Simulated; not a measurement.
# States layer by layer in five layers of 1T-PtSe₂

The density of states of five layers of 1T-PtSe₂, projected onto the atoms of each layer (PBE-D3(BJ), 12 × 12 k-points in the plane). Symbols along the top name the layers, the dashed line is the Fermi level. The brightest or darkest 1 % of values share one colour.

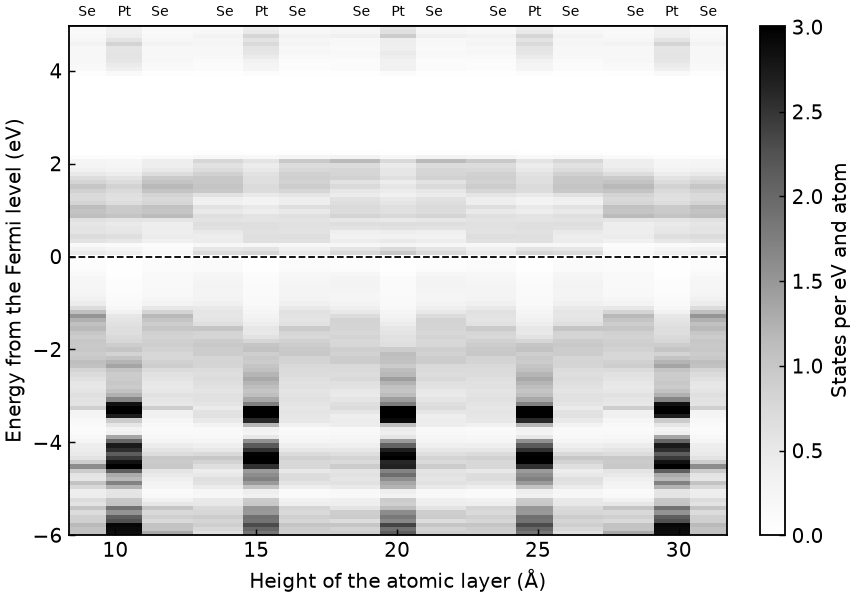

Within 1 eV of the Fermi level the Se layers at 9.0 and 31.1 Å have the most states, 0.40 per eV and atom, and several layers, among them the Se one at 11.6 Å, the fewest, 0.30. Spin–orbit coupling is left out.

Unless a measurement is named, the values are calculated.

Run time: 4.6 min on 4 threads of Arm Neoverse N1, shared host (SCF, bands and DOS, PBE-D3(BJ), PtSe2, 15 atoms, k-mesh 12×12×1, cutoff 420 eV).
